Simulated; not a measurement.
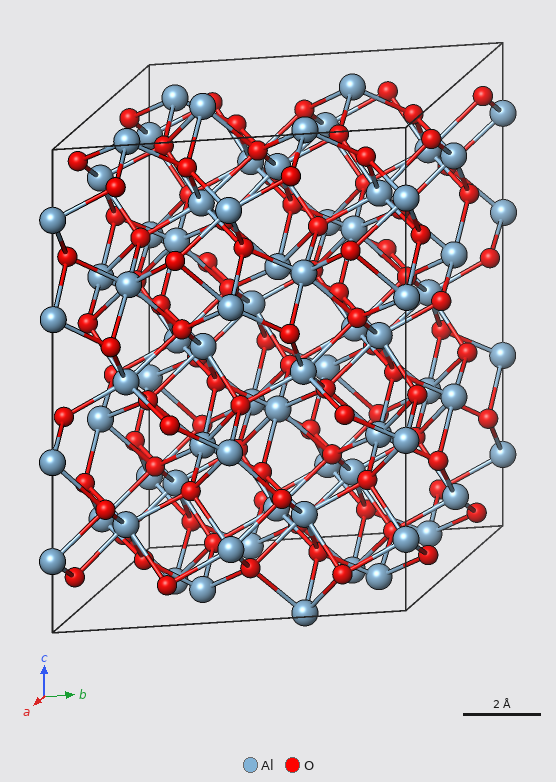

Figure 1. The structure as given in the input (ball-and-stick view of the cell of the calculation, seen slightly off an axis). An atom can appear more than once, as a periodic image. Near neighbours in the periodic cell (some may lie outside the picture): Al has 6 O at 1.80 to 2.05 Å; Al has 5 O at 1.82 to 2.01 Å; O has 4 Al at 1.80 to 2.05 Å.

**Geometry relaxation, with input and output: Al48O71 (charge +2) (part 1 of 3)**

The run: geometry relaxation of Al48O71 (defect cell, 119 atoms in the cell, total charge +2). Method and program: DFT, PBEsol, PAW, plane waves.

## Output
```
Pseudopotentials: kind: paw
Functional definition: PBEsol
  exchange = pbesol_x
  correlation = pbesol_c
Crystal: 119 atoms, lattice volume = 1027.400 Å³
Basis set: ecut = 420 eV, 20023 PW (Γ), exchange–correlation on 128×128×180 points (8 copies of the dense FFT grid, shifted against one another)
Bands: 403, of which v1, the nominal top of the filled ones, is band 284 counted from 1 (283 counted from 0)
Symmetry: 1 space group operations
k-points: 1
Non-local potential: Al, projectors of the file, l = 0: 2, l = 1: 2, l = 2: 1
Non-local potential: O, projectors of the file, l = 0: 2, l = 1: 2, l = 2: 1
PAW form: soft (Blöchl's): semilocal exchange-correlation on the pseudo side does not see the compensation charge
PAW frozen core: Al, regenerated for the run's functional, and the local potential with it (the file was generated under x = pbe(κ = 0.804, μ = 0.2195149727645171), c = pbe(β = 0.06672455060314922))
PAW frozen core: O, regenerated for the run's functional, and the local potential with it (the file was generated under x = pbe(κ = 0.804, μ = 0.2195149727645171), c = pbe(β = 0.06672455060314922))
PAW one-centre angular grid: Al, 110 points (default); XC on 64 Gauss nodes
PAW one-centre angular grid: O, 110 points (default); XC on 64 Gauss nodes
Initial density: superposition of atomic densities (neutral atoms scaled as one to the charged cell's electrons: chi_scale 0, normalization atom), corrected by the library's trained network
Initial wavefunctions: pseudopotential atomic-orbital guess
Functional: x = pbesol(κ = 0.804, μ = 0.12345679012345678), c = pbesol(β = 0.046)
SCF iter   1: F=—  HF=-65199.930771 eV  |F-HF|=—  |Δ(HF+E_count)|=         —  Δρ=1.29e-2  dr2=7.54e0  ethr=1.77e-3  ⟨swp⟩=7.0  Hψ=1935  notcnv=0  defer=40
preconditioner: auto → Resta (q_TF=auto, 2.472 Å⁻¹)  ε∞=3.6  [insulator: Δε(μ)=2.527 eV  Ē_g=17.147 eV  σ=0.010 eV  W_gap=1.00  n_scr=250 (ndim 8)  ℏωp=27.6 eV  f_vac=0.000  D(μ)=0.00/eV (n_scr^D=0)  ε∞_Penn≈3.6]
SCF iter   2: F=—  HF=-65198.023368 eV  |F-HF|=—  |Δ(HF+E_count)|=    1.91e0  Δρ=6.76e-3  dr2=2.01e0  ethr=1.33e-3  ⟨swp⟩=3.0  Hψ=472  notcnv=0  defer=115
SCF iter   3: F=—  HF=-65197.959429 eV  |F-HF|=—  |Δ(HF+E_count)|=   6.39e-2  Δρ=2.32e-2  dr2=1.78e1  ethr=3.54e-4  ⟨swp⟩=3.0  Hψ=508  notcnv=0  defer=115  recentre
SCF iter   4: F=—  HF=-65197.486036 eV  |F-HF|=—  |Δ(HF+E_count)|=   4.73e-1  Δρ=2.91e-3  dr2=1.09e-1  ethr=3.54e-4  ⟨swp⟩=3.0  Hψ=469  notcnv=0  defer=114
SCF iter   5: F=—  HF=-65197.464044 eV  |F-HF|=—  |Δ(HF+E_count)|=   2.20e-2  Δρ=1.11e-3  dr2=4.11e-2  ethr=1.92e-5  ⟨swp⟩=2.0  Hψ=507  notcnv=0  defer=114
SCF iter   6: F=—  HF=-65197.459518 eV  |F-HF|=—  |Δ(HF+E_count)|=   4.53e-3  Δρ=4.48e-4  dr2=9.52e-3  ethr=7.24e-6  ⟨swp⟩=3.0  Hψ=297  notcnv=0  defer=114
SCF iter   7: F=—  HF=-65197.460955 eV  |F-HF|=—  |Δ(HF+E_count)|=   1.44e-3  Δρ=1.77e-4  dr2=6.53e-4  ethr=1.68e-6  ⟨swp⟩=1.0  Hψ=403  notcnv=0  defer=114
SCF iter   8: F=—  HF=-65197.460894 eV  |F-HF|=—  |Δ(HF+E_count)|=   6.04e-5  Δρ=1.02e-4  dr2=3.02e-4  ethr=1.15e-7  ⟨swp⟩=2.0  Hψ=503  notcnv=0  defer=114
SCF iter   9: F=—  HF=-65197.460879 eV  |F-HF|=—  |Δ(HF+E_count)|=   1.54e-5  Δρ=5.53e-5  dr2=1.07e-4  ethr=5.31e-8  ⟨swp⟩=1.0  Hψ=289  notcnv=0  defer=114
SCF iter  10: F=—  HF=-65197.460875 eV  |F-HF|=—  |Δ(HF+E_count)|=   4.00e-6  Δρ=3.67e-5  dr2=4.07e-5  ethr=1.89e-8  ⟨swp⟩=1.0  Hψ=289  notcnv=0  defer=114
SCF iter  11: F=-65197.460870 eV  HF=-65197.460872 eV  |F-HF|=2.57e-6  |Δ(HF+E_count)|=   2.35e-6  Δρ=8.30e-6  dr2=2.88e-6  ethr=3.96e-9  ⟨swp⟩=17.0  Hψ=2627  notcnv=0
SCF 1 converged in 11 iterations: F = -65197.460870 eV  dr2 = 2.88e-6
  greatest PAW one-centre occupation: 0.861 electrons in one spin orbital (limit 2), on the O atom at site 94 (counted from 0), in its partial waves of l = 0
relax step   1: F+E_penalty+E_count = -65197.46086978 eV  Δ(F+E_penalty+E_count) = +0.000e0 eV  max|allowed force component| = 3.564e0 eV/Å  Δτ_max = 0.0000 Å  (11 SCF iters, dr2 threshold 2.25e-5 eV, accepted)
Initial density: handed on by an earlier stage of this run
Initial wavefunctions: those handed on with the density
iter 1 solved again at ethr=6.38e-5 eV; its pass at ethr=3.10e-3 eV (dr2=3.63e-1 eV) is discarded
SCF iter   1: F=—  HF=-65200.625666 eV  |F-HF|=—  |Δ(HF+E_count)|=         —  Δρ=5.88e-3  dr2=3.62e-1  ethr=6.38e-5  ⟨swp⟩=1.0  Hψ=1404  notcnv=0  defer=114
preconditioner: auto → Resta (q_TF=auto, 2.472 Å⁻¹)  ε∞=3.6  [insulator: Δε(μ)=1.865 eV  Ē_g=17.172 eV  σ=0.010 eV  W_gap=1.00  n_scr=250 (ndim 8)  ℏωp=27.6 eV  f_vac=0.000  D(μ)=0.00/eV (n_scr^D=0)  ε∞_Penn≈3.6]
SCF iter   2: F=—  HF=-65200.539980 eV  |F-HF|=—  |Δ(HF+E_count)|=   8.57e-2  Δρ=2.91e-3  dr2=8.64e-2  ethr=6.38e-5  ⟨swp⟩=3.0  Hψ=508  notcnv=0  defer=114
SCF iter   3: F=—  HF=-65200.521063 eV  |F-HF|=—  |Δ(HF+E_count)|=   1.89e-2  Δρ=1.14e-3  dr2=1.17e-2  ethr=1.52e-5  ⟨swp⟩=2.0  Hψ=621  notcnv=0  defer=114
SCF iter   4: F=—  HF=-65200.518436 eV  |F-HF|=—  |Δ(HF+E_count)|=   2.63e-3  Δρ=2.68e-4  dr2=6.71e-4  ethr=2.06e-6  ⟨swp⟩=2.0  Hψ=565  notcnv=0  defer=114
SCF iter   5: F=—  HF=-65200.518438 eV  |F-HF|=—  |Δ(HF+E_count)|=   2.23e-6  Δρ=1.33e-4  dr2=1.33e-4  ethr=1.18e-7  ⟨swp⟩=2.0  Hψ=573  notcnv=0  defer=114
SCF iter   6: F=-65200.518412 eV  HF=-65200.518412 eV  |F-HF|=7.68e-8  |Δ(HF+E_count)|=   2.62e-5  Δρ=3.09e-5  dr2=8.46e-6  ethr=1.76e-8  ⟨swp⟩=15.0  Hψ=2306  notcnv=0
relax step   2: F+E_penalty+E_count = -65200.51841155 eV  Δ(F+E_penalty+E_count) = -3.058e0 eV  max|allowed force component| = 2.052e0 eV/Å  Δτ_max = 0.1601 Å  (6 SCF iters, dr2 threshold 1.00e-4 eV, accepted)
preconditioner: auto → Resta (q_TF=auto, 2.472 Å⁻¹)  ε∞=3.6  [insulator: Δε(μ)=3.968 eV  Ē_g=17.212 eV  σ=0.010 eV  W_gap=1.00  n_scr=250 (ndim 8)  ℏωp=27.6 eV  f_vac=0.003  D(μ)=0.00/eV (n_scr^D=0)  ε∞_Penn≈3.6]
relax step   3: F+E_penalty+E_count = -65201.50061986 eV  Δ(F+E_penalty+E_count) = -9.822e-1 eV  max|allowed force component| = 1.055e0 eV/Å  Δτ_max = 0.2000 Å  (6 SCF iters, dr2 threshold 1.00e-4 eV, accepted)
SCF iter   1: F=—  HF=-65201.992610 eV  |F-HF|=—  |Δ(HF+E_count)|=         —  Δρ=3.72e-3  dr2=2.31e-1  ethr=5.35e-4  ⟨swp⟩=4.0  Hψ=824  notcnv=0  defer=115
preconditioner: auto → Resta (q_TF=auto, 2.472 Å⁻¹)  ε∞=3.6  [insulator: Δε(μ)=3.911 eV  Ē_g=17.224 eV  σ=0.010 eV  W_gap=1.00  n_scr=250 (ndim 8)  ℏωp=27.6 eV  f_vac=0.001  D(μ)=0.00/eV (n_scr^D=0)  ε∞_Penn≈3.6]
SCF iter   2: F=—  HF=-65201.942461 eV  |F-HF|=—  |Δ(HF+E_count)|=   5.01e-2  Δρ=2.21e-3  dr2=8.14e-2  ethr=4.07e-5  ⟨swp⟩=2.0  Hψ=468  notcnv=0  defer=115
SCF iter   3: F=—  HF=-65201.920927 eV  |F-HF|=—  |Δ(HF+E_count)|=   2.15e-2  Δρ=8.55e-4  dr2=5.40e-3  ethr=1.43e-5  ⟨swp⟩=4.0  Hψ=629  notcnv=0  defer=115
SCF iter   4: F=—  HF=-65201.920164 eV  |F-HF|=—  |Δ(HF+E_count)|=   7.62e-4  Δρ=2.33e-4  dr2=4.30e-4  ethr=9.50e-7  ⟨swp⟩=2.0  Hψ=620  notcnv=0  defer=115
SCF iter   5: F=-65201.920101 eV  HF=-65201.920113 eV  |F-HF|=1.20e-5  |Δ(HF+E_count)|=   5.13e-5  Δρ=6.11e-5  dr2=2.83e-5  ethr=1.76e-8  ⟨swp⟩=15.0  Hψ=2444  notcnv=0
SCF 4 converged in 5 iterations: F = -65201.920101 eV  dr2 = 2.83e-5
  greatest PAW one-centre occupation: 0.860 electrons in one spin orbital (limit 2), on the O atom at site 84 (counted from 0), in its partial waves of l = 0
relax step   4: F+E_penalty+E_count = -65201.92010092 eV  Δ(F+E_penalty+E_count) = -4.195e-1 eV  max|allowed force component| = 1.286e-1 eV/Å  Δτ_max = 0.0663 Å  (5 SCF iters, dr2 threshold 1.00e-4 eV, accepted)
SCF iter   1: F=—  HF=-65201.924554 eV  |F-HF|=—  |Δ(HF+E_count)|=         —  Δρ=4.85e-4  dr2=4.17e-3  ethr=5.45e-6  ⟨swp⟩=3.0  Hψ=763  notcnv=0  defer=115
preconditioner: auto → Resta (q_TF=auto, 2.472 Å⁻¹)  ε∞=3.6  [insulator: Δε(μ)=3.642 eV  Ē_g=17.204 eV  σ=0.010 eV  W_gap=1.00  n_scr=250 (ndim 8)  ℏωp=27.6 eV  f_vac=0.001  D(μ)=0.00/eV (n_scr^D=0)  ε∞_Penn≈3.6]
SCF iter   2: F=—  HF=-65201.923546 eV  |F-HF|=—  |Δ(HF+E_count)|=   1.01e-3  Δρ=2.65e-4  dr2=1.27e-3  ethr=7.34e-7  ⟨swp⟩=1.0  Hψ=464  notcnv=0  defer=115
SCF iter   3: F=—  HF=-65201.923923 eV  |F-HF|=—  |Δ(HF+E_count)|=   3.77e-4  Δρ=1.10e-4  dr2=9.14e-5  ethr=2.24e-7  ⟨swp⟩=3.0  Hψ=503  notcnv=0  defer=115
SCF iter   4: F=—  HF=-65201.926468 eV  |F-HF|=—  |Δ(HF+E_count)|=   2.55e-3  Δρ=3.53e-5  dr2=1.05e-5  ethr=1.61e-8  ⟨swp⟩=2.0  Hψ=572  notcnv=0  defer=115
SCF iter   5: F=-65201.926465 eV  HF=-65201.926466 eV  |F-HF|=5.03e-7  |Δ(HF+E_count)|=   1.95e-6  Δρ=1.03e-5  dr2=8.10e-7  ethr=1.82e-10  ⟨swp⟩=12.0  Hψ=2194  notcnv=0
SCF 5 converged in 5 iterations: F = -65201.926465 eV  dr2 = 8.10e-7
  greatest PAW one-centre occupation: 0.860 electrons in one spin orbital (limit 2), on the O atom at site 76 (counted from 0), in its partial waves of l = 0
relax step   5: F+E_penalty+E_count = -65201.92646550 eV  Δ(F+E_penalty+E_count) = -6.365e-3 eV  max|allowed force component| = 1.021e-2 eV/Å  Δτ_max = 0.0066 Å  (5 SCF iters, dr2 threshold 1.03e-6 eV, accepted)
iter 1 solved again at ethr=1.49e-10 eV; its pass at ethr=3.10e-3 eV (dr2=8.45e-7 eV) is discarded
SCF iter   1: F=—  HF=-65201.925117 eV  |F-HF|=—  |Δ(HF+E_count)|=         —  Δρ=1.04e-5  dr2=8.39e-7  ethr=1.49e-10  ⟨swp⟩=1.0  Hψ=936  notcnv=0
preconditioner: auto → Resta (q_TF=auto, 2.472 Å⁻¹)  ε∞=3.6  [insulator: Δε(μ)=3.682 eV  Ē_g=17.205 eV  σ=0.010 eV  W_gap=1.00  n_scr=250 (ndim 8)  ℏωp=27.6 eV  f_vac=0.001  D(μ)=0.00/eV (n_scr^D=0)  ε∞_Penn≈3.6]
SCF iter   2: F=—  HF=-65201.926466 eV  |F-HF|=—  |Δ(HF+E_count)|=   1.35e-3  Δρ=3.70e-6  dr2=1.25e-7  ethr=1.48e-10  ⟨swp⟩=2.0  Hψ=572  notcnv=0
SCF iter   3: F=-65201.926466 eV  HF=-65201.926466 eV  |F-HF|=1.66e-9  |Δ(HF+E_count)|=   2.86e-9  Δρ=2.12e-6  dr2=4.46e-8  ethr=1.76e-11  ⟨swp⟩=3.0  Hψ=898  notcnv=0
SCF 6 converged in 3 iterations: F = -65201.926466 eV  dr2 = 4.46e-8
relax step   6: F+E_penalty+E_count = -65201.92646586 eV  Δ(F+E_penalty+E_count) = -3.609e-7 eV  max|allowed force component| = 1.021e-2 eV/Å  Δτ_max = 0.0000 Å  (3 SCF iters, accepted)
```

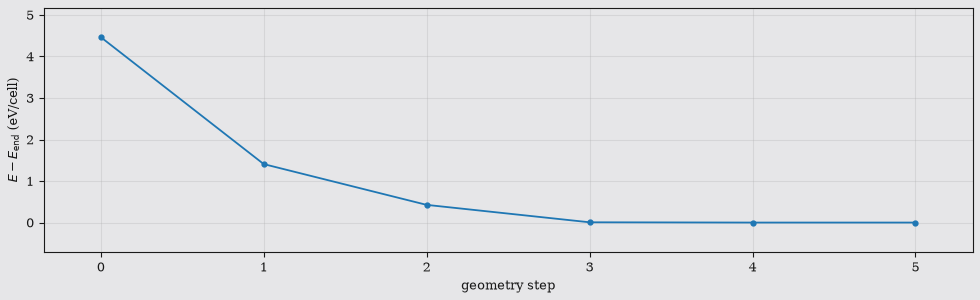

Figure 2. Progress of the relaxation, step by step (the first geometry is step 0 here and step 1 in the log).

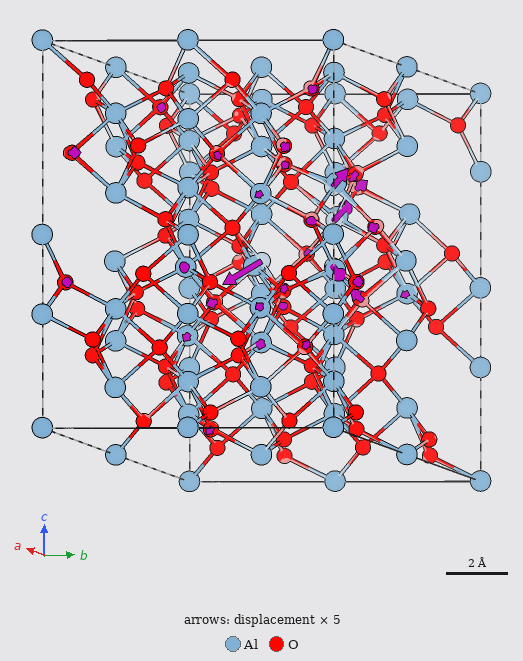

Figure 3. Start (faint) and end (solid) with the displacements as pink arrows, magnified 5 times (ball-and-stick view of the cell of the calculation (origin shifted), seen at an oblique angle). The energy falls by 4.466 eV per cell of the calculation in 5 geometry steps. The largest force component goes from 3.6 to 0.01 eV/Å. The largest move is that of Al15, 0.31 Å. By element the largest moves are Al 0.31 Å, O 0.12 Å. The cell stays as it was. Among the contacts that change: Al15–O74 2.014 → 1.794 Å, Al28–O109 1.969 → 1.794 Å, Al12–O75 1.950 → 2.089 Å, Al40–O77 1.884 → 1.764 Å. Among the angles that change: Al28–O115–Al36 93.3° → 110.8°, O99–Al40–O102 163.5° → 149.7°, O74–Al15–O92 89.6° → 101.9°. (Atoms are counted from 1 in the order of the input.)

```
SCF converged after 3 iterations
Free energy (F): -65201.926466 eV
Harris-Foulkes:  -65201.926466 eV  (|F-HF|=1.66e-9)
Internal energy: -65201.926466 eV  (E = F + TS)
E sigma→0 (E₀):  -65201.926466 eV
Fermi energy:    9.289143 eV
--- Per-component energies (eV) ---
  E_band       = 640.484743
  E_kinetic    = 13927.026353
  E_local      = -23915.221567  (includes V_loc(G=0)·N_el)
  E_nonlocal   = 3866.368898
  E_hartree    = 8854.757380
  E_xc         = -7176.034027
  E_vxc        = -8190.095227  (∫ρ·V_xc dr)
  E_paw        = -32685.767886  (= ΣΔE_a)
  E_vpaw       = -2757.286781  (= ΣTr[D̂ρ^β])
  E_aug_tail   = 0.178923  (compensation charges beyond the density's cutoff)
  E_ewald      = -28076.658655
  E_core_change = 3.424115  (= ΣΔE_core)
  E_smearing   = -0.000000  (= −TS)
  E_closure    = 0.000000  (closes the sum)
  E_deformation_potential = 36.971296  (in the stress; not in F)
  Σ components = -65201.926466   (vs F -65201.926466, Δ=0.00e0)
--- Forces (eV/Å), atoms counted from 1 ---
  atom   1  Al    -0.00129846     0.00025845     0.00238555
  atom   2  Al     0.00031107    -0.00030487     0.00173281
  atom   3  Al     0.00023656     0.00146292     0.00211078
  atom   4  Al    -0.00016436    -0.00044747     0.00491427
  atom   5  Al    -0.00025620    -0.00019027    -0.00310994
  atom   6  Al    -0.00084606     0.00019998    -0.00511391
  atom   7  Al     0.00114149     0.00024732    -0.00601614
  atom   8  Al    -0.00078334    -0.00070696    -0.00477651
  atom   9  Al     0.00123632     0.00001058     0.00479180
  atom  10  Al    -0.00065616    -0.00150462     0.00723684
  atom  11  Al    -0.00230023     0.00149854     0.01021344
  atom  12  Al     0.00194041    -0.00012910     0.00733085
  atom  13  Al     0.00024011     0.00007054     0.00157564
  atom  14  Al    -0.00161667    -0.00294432     0.00634594
  atom  15  Al     0.00021495     0.00323141     0.00869165
  atom  16  Al     0.00083709    -0.00026548     0.00156369
  atom  17  Al     0.00148128    -0.00075396     0.00513035
  atom  18  Al    -0.00236374     0.00102506     0.00512198
  atom  19  Al    -0.00033511     0.00080378     0.00637929
  atom  20  Al     0.00597502    -0.00150340     0.00729248
  atom  21  Al     0.00096798     0.00058559     0.00599603
  atom  22  Al     0.00018108    -0.00039129     0.00608303
  atom  23  Al    -0.00070353     0.00001793     0.00428670
  atom  24  Al    -0.00049682    -0.00069493     0.00764704
  atom  25  Al    -0.00151148    -0.00265879    -0.00477931
  atom  26  Al    -0.00265643     0.00262047    -0.00287563
  atom  27  Al    -0.00161853    -0.00044624    -0.00382741
  atom  28  Al     0.00197163     0.00229650    -0.00900044
  atom  29  Al    -0.00077580    -0.00281812    -0.00525707
  atom  30  Al    -0.00167128     0.00226371    -0.00931680
  atom  31  Al    -0.00033054    -0.00079257    -0.00592353
  atom  32  Al     0.00282119     0.00177812    -0.00934387
  atom  33  Al     0.00166976     0.00169100    -0.00467661
  atom  34  Al     0.00203824     0.00108346    -0.00254903
  atom  35  Al    -0.00205156    -0.00127019    -0.00628202
  atom  36  Al     0.00132318    -0.00465631    -0.00361668
  atom  37  Al     0.00329340     0.00382745     0.00179565
  atom  38  Al    -0.00081864    -0.00116853     0.00439743
  atom  39  Al    -0.00151959     0.00043241     0.00297909
  atom  40  Al    -0.00502080    -0.00405260     0.00332970
  atom  41  Al     0.00042544     0.00063385     0.00065268
  atom  42  Al    -0.00062018    -0.00016391    -0.00157829
  atom  43  Al     0.00012865    -0.00044584    -0.00004612
  atom  44  Al    -0.00042137    -0.00066906    -0.00326428
  atom  45  Al    -0.00065372     0.00103830    -0.00269707
```

The run behind this (119 atoms in its input, 3 SCF iterations) took 17 s of wall time on one NVIDIA H100 GPU, with 4 threads of AMD EPYC 7R13. The command was `dft run in.yaml --threads 4 --pin off --max-ram 61750MiB --runs-dir r --events-out ev --progress --plain --backend cuda --devices 0, --max-vram 37GiB`. The host was shared, so the time is rough. The program was a development build.
